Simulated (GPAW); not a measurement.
# Screening of a field by Ti2NO2 MXene monolayer

How does Ti2NO2 MXene monolayer screen a perpendicular field?

Method: GPAW, PAW setups; layer in a repeated cell with vacuum, relaxation of atoms and in-plane cell, in the first sound run; inputs show where later runs differ, in GPAW 26.7.0.

## Step 1: Starting point

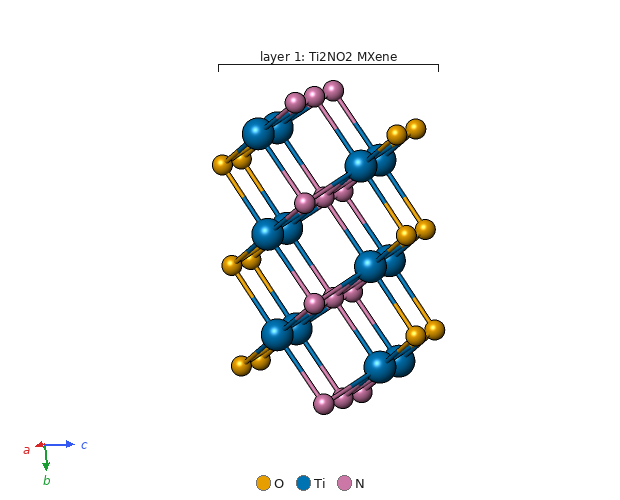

The starting structure, seen from the side, with the c axis across the page (oxygen orange, titanium blue, nitrogen pink). 2×3×1 cells are drawn. Some periodic images of atoms are drawn too.

The cell holds 5 atoms: 2 O, 2 Ti and 1 N. Its edges and angles: a = 3.029 Å, b = 3.029 Å, c = 20.716 Å, α = 90.0°, β = 90.0°, γ = 120.0°. Vacuum lies along c.

## Step 2: Relaxation

The atoms are relaxed first, since the surface dipole, and with it the work function, follows the positions of the outer layers.

run.py

```python
import json
import numpy as np
from ase import Atoms
from ase.filters import FrechetCellFilter
from ase.optimize import BFGS
from gpaw import GPAW, PW

slab = Atoms(
    ['O', 'Ti', 'N', 'Ti', 'O'],
    positions=[
        [-0.00000, 1.74864, 8.00000],
        [1.51437, 0.87432, 9.16286],
        [0.00000, 0.00000, 10.35792],
        [-0.00000, 1.74864, 11.55298],
        [1.51437, 0.87432, 12.71584]],
    cell=[[3.02874, 0.0, 0.0], [-1.51437, 2.62297, 0.0], [0.0, 0.0, 20.7158]],
    pbc=[True, True, True])

slab.calc = GPAW(mode=PW(600), xc='PBE', kpts={'size': (12, 12, 1), 'gamma': True},
                 occupations={'name': 'fermi-dirac', 'width': 0.05}, nbands='160%',
                 convergence={'density': 1e-05}, maxiter=200,
                 symmetry={'tolerance': 1e-3}, txt='slab.txt')
result = {}
# The in-plane cell is free; stress needs a cell that repeats along all three vectors
path = []
opt = BFGS(FrechetCellFilter(slab, mask=[1, 1, 0, 0, 0, 1]), maxstep=0.2)
opt.attach(lambda: path.append((slab.get_potential_energy(), slab.positions.tolist(), slab.get_forces().tolist())))
result['relaxed'] = bool(opt.run(fmax=0.02, steps=45))
result['path'] = path
result['cell'] = slab.cell.tolist()
print('in-plane lattice', slab.cell.cellpar().round(4)[[0, 1, 5]])
energy = slab.get_potential_energy()
fermi = slab.calc.get_fermi_level()
v = slab.calc.get_electrostatic_potential().mean((0, 1)) - fermi
n = slab.calc.get_pseudo_density().mean((0, 1))
L = slab.cell[2, 2]
z = np.arange(len(v)) * L / len(v)
low, high = slab.positions[:, 2].min(), slab.positions[:, 2].max()
below, above = np.interp([low - 5.8, high + 5.8], z, v)
slopes = [np.interp(x, z, np.gradient(v, z)) for x in (low - 5.8, high + 5.8)]
eps = np.array([[slab.calc.get_eigenvalues(k, s) for k in range(len(slab.calc.get_ibz_k_points()))]
                for s in range(slab.calc.get_number_of_spins())]) - fermi
top, bottom = eps[eps < 0].max(), eps[eps > 0].min()
dipole = slab.get_dipole_moment()[2]
print(f'energy {energy:.4f} eV, Fermi level {fermi:.4f} eV, dipole {dipole:.5f} e A')
print(f'potential 5.8 A off the faces, from the Fermi level: lower {below:.4f} eV, upper {above:.4f} eV')
print(f'slope of the potential there: lower {slopes[0]:.5f}, upper {slopes[1]:.5f} eV/A')
print(f'nearest levels on the mesh: {top:.4f} and {bottom:.4f} eV')
print('magnetic moment', round(slab.get_magnetic_moment(), 3))
result.update(energy=energy, fermi=fermi, dipole=dipole, below=below, above=above, slopes=slopes, edges=[top, bottom],
              z=z.tolist(), v=v.tolist(), n=n.tolist(), positions=slab.positions.tolist(),
              forces=slab.get_forces(apply_constraint=False).tolist(), moments=slab.get_magnetic_moments().tolist())
json.dump(result, open('result.json', 'w'))
```

Run with:

```
$ OMP_NUM_THREADS=1 OPENBLAS_NUM_THREADS=1 python run.py
```

Log:

```text
Step          Energy          fmax
BFGS:    0      -42.994352        3.877332
BFGS:    1      -43.546346        1.839878
BFGS:    2      -43.756798        0.699667
BFGS:    3      -43.767981        0.429015
BFGS:    4      -43.773540        0.214336
BFGS:    5      -43.766584        0.108340
BFGS:    6      -43.764389        0.035685
BFGS:    7      -43.764137        0.038243
BFGS:    8      -43.760399        0.026029
BFGS:    9      -43.759401        0.012300
in-plane lattice [  2.9636   2.9636 120.    ]
energy -43.7476 eV, Fermi level -0.9984 eV, dipole 0.00058 e A
potential 5.8 A off the faces, from the Fermi level: lower 5.8270 eV, upper 5.8239 eV
slope of the potential there: lower 0.00021, upper 0.00112 eV/A
nearest levels on the mesh: -0.0136 and 0.0634 eV
magnetic moment 0.0
```

It took 6.3 min on 1 thread of AMD EPYC 9B14 (Zen 4), shared host; peak memory 0.39 GiB.

This run has no spin polarisation, although Ti can carry a moment.

This step gave:

```
dipole along the normal                    : 5.79e-4 e·Å
levels nearest the Fermi level on the mesh : -0.01359, 0.06337 eV from the Fermi level
```

The electrostatic potential energy of an electron (without an applied field's), less the Fermi level, planar mean oscillates, so the rows of the table below give means over windows of 1.38 Å about each position, cut where the curve ends. Its maxima inside the range that stand out by 2 % of the span (Å: eV): 8.5: -11.5, 9.8: -6.96, 10.9: -6.96, 12.3: -11.5. Its minima: 8.2: -13.4, 9.1: -20.7, 10.4: -14.3, 11.7: -20.7, 12.5: -13.4.

The electrostatic potential energy of an electron (without an applied field's), less the Fermi level, planar mean by z; means over each step:

| z (Å) | electrostatic potential energy of an electron (without an applied field's), less the Fermi level, planar mean (eV) |
| --- | --- |
| 0.69 | 5.83 |
| 2.07 | 5.83 |
| 3.45 | 5.83 |
| 4.83 | 5.83 |
| 6.21 | 5.76 |
| 7.59 | -1.41 |
| 8.97 | -15.4 |
| 10.35 | -9.43 |
| 11.73 | -15.3 |
| 13.11 | -1.63 |
| 14.49 | 5.75 |
| 15.87 | 5.82 |
| 17.25 | 5.82 |
| 18.63 | 5.82 |
| 20.01 | 5.83 |

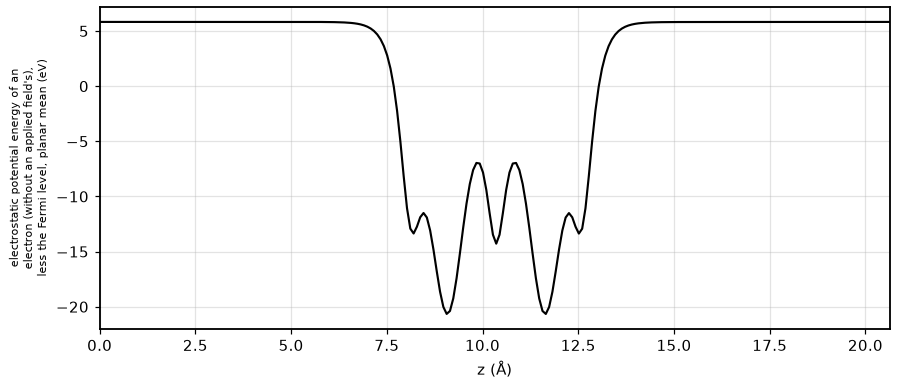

Electrostatic potential energy of an electron (without an applied field's), less the Fermi level, planar mean against z.

The pseudo valence density, planar mean oscillates, so the rows of the table below give means over windows of 1 Å about each position, cut where the curve ends. Its maxima inside the range that stand out by 2 % of the span (Å: e/Å³): 8.1: 1.01, 9.1: 1.59, 10.4: 0.758, 11.6: 1.59, 12.6: 1.01. Its minima: 8.5: 0.931, 9.8: 0.567, 10.9: 0.567, 12.3: 0.931.

Table of pseudo valence density, planar mean by z; means over each step:

| z (Å) | pseudo valence density, planar mean (e/Å³) |
| --- | --- |
| 5 | 4.1e-5 |
| 6 | 0.00150 |
| 7 | 0.0660 |
| 8 | 0.768 |
| 9 | 1.28 |
| 10 | 0.686 |
| 11 | 0.815 |
| 12 | 1.21 |
| 13 | 0.538 |
| 14 | 0.0216 |
| 15 | 5.1e-4 |
| 16 | 1.6e-5 |

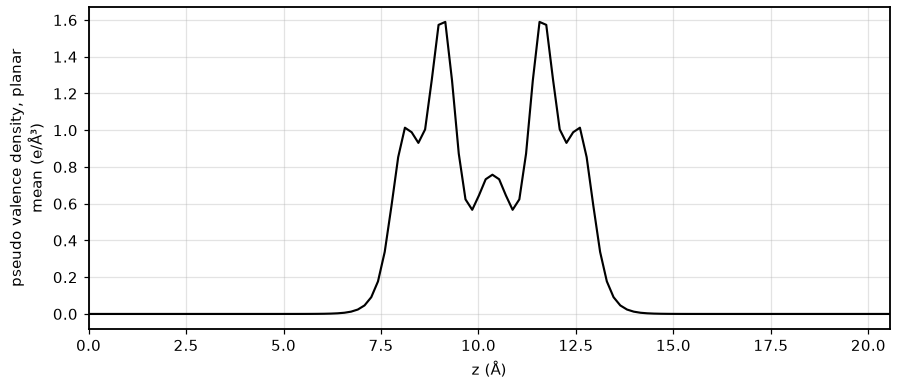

Pseudo valence density, planar mean against z.

The relaxation lowered the energy of the cell by 0.763 eV (energies extrapolated to zero smearing; the optimiser's log prints free energies). The largest force left on a free atom is 0.012 eV/Å.

## Step 3: The slab's potential

The work function is the vacuum plateau of the electrostatic potential less the Fermi level; a dipole layer lets the two faces have plateaus of their own.

This step: GPAW, PAW setups; slab in vacuum (GPAW 26.7.0).

The cell differs from the one that the last finished run ended in (c 20.716 → 20.477 Å).

Edit run.py of step 2 so:

```diff
@@ -3,4 +3,2 @@
 from ase import Atoms
-from ase.filters import FrechetCellFilter
-from ase.optimize import BFGS
 from gpaw import GPAW, PW
@@ -10,23 +8,16 @@
     positions=[
-        [-0.00000, 1.74864, 8.00000],
-        [1.51437, 0.87432, 9.16286],
-        [0.00000, 0.00000, 10.35792],
-        [-0.00000, 1.74864, 11.55298],
-        [1.51437, 0.87432, 12.71584]],
-    cell=[[3.02874, 0.0, 0.0], [-1.51437, 2.62297, 0.0], [0.0, 0.0, 20.7158]],
-    pbc=[True, True, True])
+        [-0.00000, 1.71103, 8.00000],
+        [1.48180, 0.85551, 8.96461],
+        [-0.00000, 0.00000, 10.23864],
+        [-0.00000, 1.71103, 11.51268],
+        [1.48180, 0.85551, 12.47729]],
+    cell=[[2.96359, 0.0, 0.0], [-1.4818, 2.56655, 0.0], [0.0, 0.0, 20.4773]],
+    pbc=[True, True, False])
 
-slab.calc = GPAW(mode=PW(600), xc='PBE', kpts={'size': (12, 12, 1), 'gamma': True},
+slab.calc = GPAW(mode=PW(500), xc='PBE', kpts={'size': (12, 12, 1), 'gamma': True},
                  occupations={'name': 'fermi-dirac', 'width': 0.05}, nbands='160%',
                  convergence={'density': 1e-05}, maxiter=200,
+                 poissonsolver={'dipolelayer': 'xy'},
                  symmetry={'tolerance': 1e-3}, txt='slab.txt')
 result = {}
-# The in-plane cell is free; stress needs a cell that repeats along all three vectors
-path = []
-opt = BFGS(FrechetCellFilter(slab, mask=[1, 1, 0, 0, 0, 1]), maxstep=0.2)
-opt.attach(lambda: path.append((slab.get_potential_energy(), slab.positions.tolist(), slab.get_forces().tolist())))
-result['relaxed'] = bool(opt.run(fmax=0.02, steps=45))
-result['path'] = path
-result['cell'] = slab.cell.tolist()
-print('in-plane lattice', slab.cell.cellpar().round(4)[[0, 1, 5]])
 energy = slab.get_potential_energy()
```

Log:

```text
energy -42.6066 eV, Fermi level -0.9375 eV, dipole -0.00018 e A
potential 5.8 A off the faces, from the Fermi level: lower 5.8244 eV, upper 5.8284 eV
slope of the potential there: lower -0.00113, upper 0.00113 eV/A
nearest levels on the mesh: -0.0137 and 0.0622 eV
magnetic moment 0.0
```

It took 30 s on 1 thread; peak memory 0.23 GiB.

This step gave:

```
dipole along the normal                    : -1.85e-4 e·Å
levels nearest the Fermi level on the mesh : -0.01372, 0.06224 eV from the Fermi level
upper work function                        : 5.828 eV
lower work function                        : 5.824 eV
```

The electrostatic potential energy of an electron (without an applied field's), less the Fermi level, planar mean oscillates, so the rows of the table below give means over windows of 1.42 Å about each position, cut where the curve ends. Its maxima inside the range that stand out by 2 % of the span (Å: eV): 8.3: -11.5, 9.8: -6.92, 10.7: -6.92, 12.1: -11.5. Its minima: 8.1: -13.4, 9.0: -20.6, 10.2: -14.3, 11.5: -20.6, 12.4: -13.4.

Table of electrostatic potential energy of an electron (without an applied field's), less the Fermi level, planar mean by z; means over each step:

| z (Å) | electrostatic potential energy of an electron (without an applied field's), less the Fermi level, planar mean (eV) |
| --- | --- |
| 0.71 | 5.83 |
| 2.13 | 5.82 |
| 3.55 | 5.82 |
| 4.97 | 5.82 |
| 6.39 | 5.62 |
| 7.81 | -5.63 |
| 9.23 | -14.0 |
| 10.65 | -11.4 |
| 12.07 | -14.1 |
| 13.49 | 3.98 |
| 14.91 | 5.81 |
| 16.33 | 5.83 |
| 17.75 | 5.83 |
| 19.17 | 5.83 |

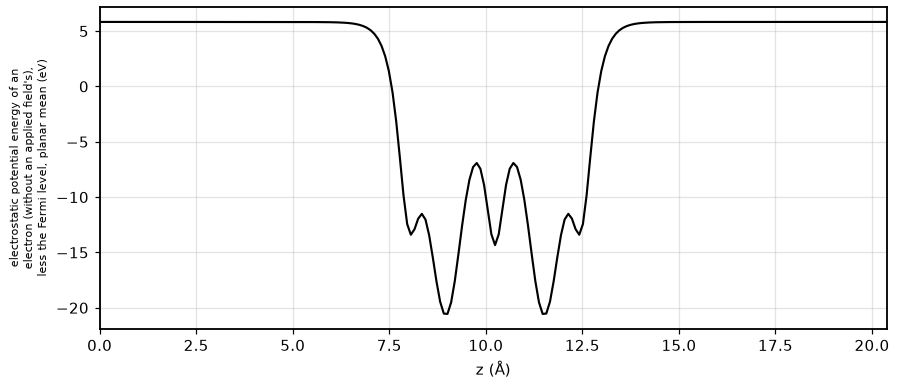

Electrostatic potential energy of an electron (without an applied field's), less the Fermi level, planar mean, plotted against z.

The pseudo valence density, planar mean oscillates, so the rows of the table below give means over windows of 2 Å about each position, cut where the curve ends. Its maxima inside the range that stand out by 2 % of the span (Å: e/Å³): 8.0: 0.996, 8.9: 1.62, 10.2: 0.754, 11.6: 1.62, 12.5: 0.996. Its minima: 8.3: 0.933, 9.7: 0.565, 10.8: 0.565, 12.1: 0.933.

Table of pseudo valence density, planar mean by z; means over each step:

| z (Å) | pseudo valence density, planar mean (e/Å³) |
| --- | --- |
| 4 | 7.6e-6 |
| 6 | 0.00761 |
| 8 | 0.807 |
| 10 | 0.785 |
| 12 | 1.05 |
| 14 | 0.0492 |
| 16 | 3.2e-5 |

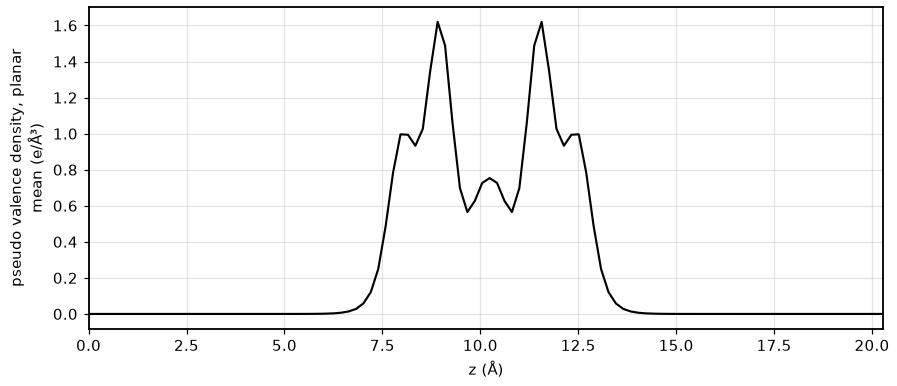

Pseudo valence density, planar mean against z.

Force by atom:

| atom | x (eV/Å) | y (eV/Å) | z (eV/Å) | size |
| --- | --- | --- | --- | --- |
| O1 | 0.000 | 0.000 | -0.115 | 0.115 |
| Ti2 | 0.000 | 0.000 | 0.060 | 0.060 |
| N3 | 0.000 | 0.000 | 0.000 | 0.000 |
| Ti4 | 0.000 | 0.000 | -0.060 | 0.060 |
| O5 | 0.000 | 0.000 | 0.115 | 0.115 |

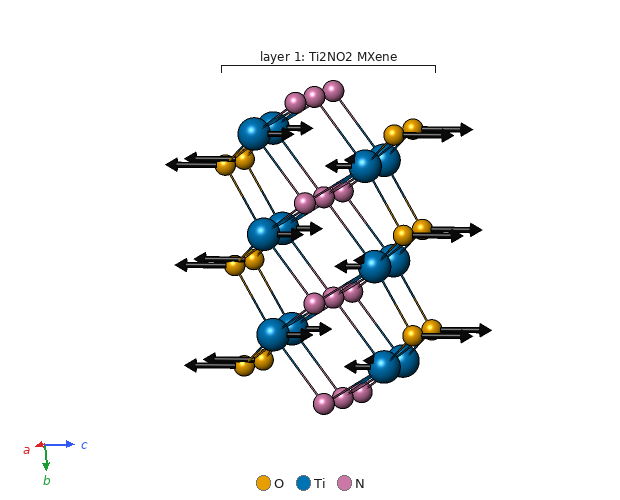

Force as arrows, the longest 0.115 eV/Å. 2×3×1 cells are drawn. Some periodic images of atoms are drawn too.

The potential is flat to 0.001 eV/Å where it is read, so the vacuum is wide enough.

## Step 4: In a field

A uniform field along the normal polarises the slab; the atoms stay fixed, so this is the electronic response alone.

Edit run.py of step 3 so:

```diff
@@ -4,2 +4,3 @@
 from gpaw import GPAW, PW
+from gpaw.external import ConstantElectricField
 
@@ -20,2 +21,3 @@
                  poissonsolver={'dipolelayer': 'xy'},
+                 external=ConstantElectricField(-0.2, [0, 0, 1]),
                  symmetry={'tolerance': 1e-3}, txt='slab.txt')
```

Log:

```text
energy -42.6113 eV, Fermi level -0.9383 eV, dipole -0.04642 e A
potential 5.8 A off the faces, from the Fermi level: lower 5.2755 eV, upper 6.3799 eV
slope of the potential there: lower -0.00114, upper 0.00113 eV/A
nearest levels on the mesh: -0.0137 and 0.0623 eV
magnetic moment 0.0
```

Elapsed: 92 s, on 1 thread; peak memory 0.46 GiB.

This step gave:

| Item | Value |
| --- | --- |
| dipole along the normal | -0.04642 e·Å |
| levels nearest the Fermi level on the mesh | -0.01368, 0.06229 eV from the Fermi level |
| potential below the slab, the applied field's own ramp left out | 5.275 eV from the Fermi level |
| potential above the slab, the applied field's own ramp left out | 6.380 eV from the Fermi level |

The electrostatic potential energy of an electron (without an applied field's), less the Fermi level, planar mean oscillates, so the rows of the table below give means over windows of 1.42 Å about each position, cut where the curve ends. Its maxima inside the range that stand out by 2 % of the span (Å: eV): 8.3: -11.9, 9.8: -7.01, 10.7: -6.82, 12.1: -11.1. Its minima: 8.1: -13.8, 9.0: -20.8, 10.2: -14.3, 11.5: -20.3, 12.4: -13.0.

The electrostatic potential energy of an electron (without an applied field's), less the Fermi level, planar mean by z; means over each step:

| z (Å) | electrostatic potential energy of an electron (without an applied field's), less the Fermi level, planar mean (eV) |
| --- | --- |
| 0.71 | 5.35 |
| 2.13 | 5.28 |
| 3.55 | 5.27 |
| 4.97 | 5.27 |
| 6.39 | 5.08 |
| 7.81 | -6.07 |
| 9.23 | -14.2 |
| 10.65 | -11.3 |
| 12.07 | -13.7 |
| 13.49 | 4.51 |
| 14.91 | 6.36 |
| 16.33 | 6.38 |
| 17.75 | 6.38 |
| 19.17 | 6.38 |

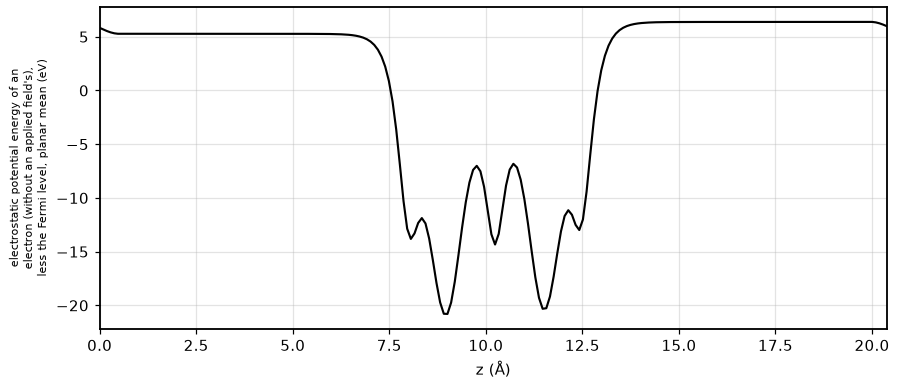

Electrostatic potential energy of an electron (without an applied field's), less the Fermi level, planar mean against z.

Force by atom:

| atom | x (eV/Å) | y (eV/Å) | z (eV/Å) | size |
| --- | --- | --- | --- | --- |
| O1 | -0.001 | 0.000 | -0.052 | 0.052 |
| Ti2 | 0.000 | 0.000 | -0.014 | 0.014 |
| N3 | 0.000 | 0.000 | 0.016 | 0.016 |
| Ti4 | 0.000 | 0.000 | -0.132 | 0.132 |
| O5 | 0.001 | 0.000 | 0.180 | 0.180 |

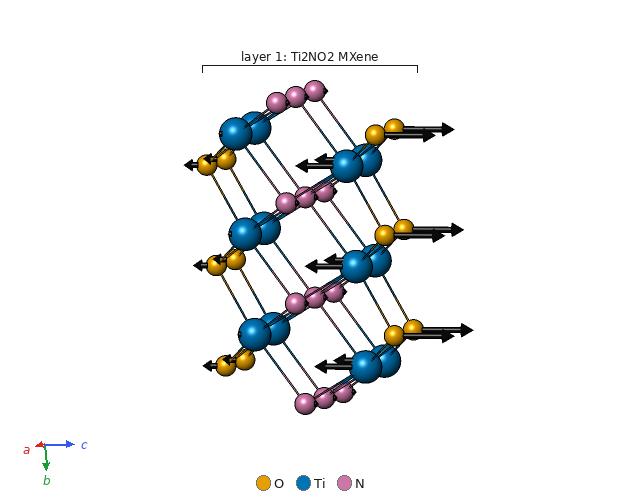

Force as arrows, the longest 0.180 eV/Å. 2×3×1 cells are drawn. Some periodic images of atoms are drawn too.

The dipole is now -0.0464 e Å, against -1.8e-4 in the run without a field.

(Part 1 of 2 ends here.)

[Logs are printed without paths, hosts, clocks, repeated set-up lines and the standing remarks that a program may print on its own settings, such as how far it seeks lower states.]

[Hosts, paths, dates, database ids (printed as entryN), source tags and the programs' standing remarks are cut or masked in the printed files.]
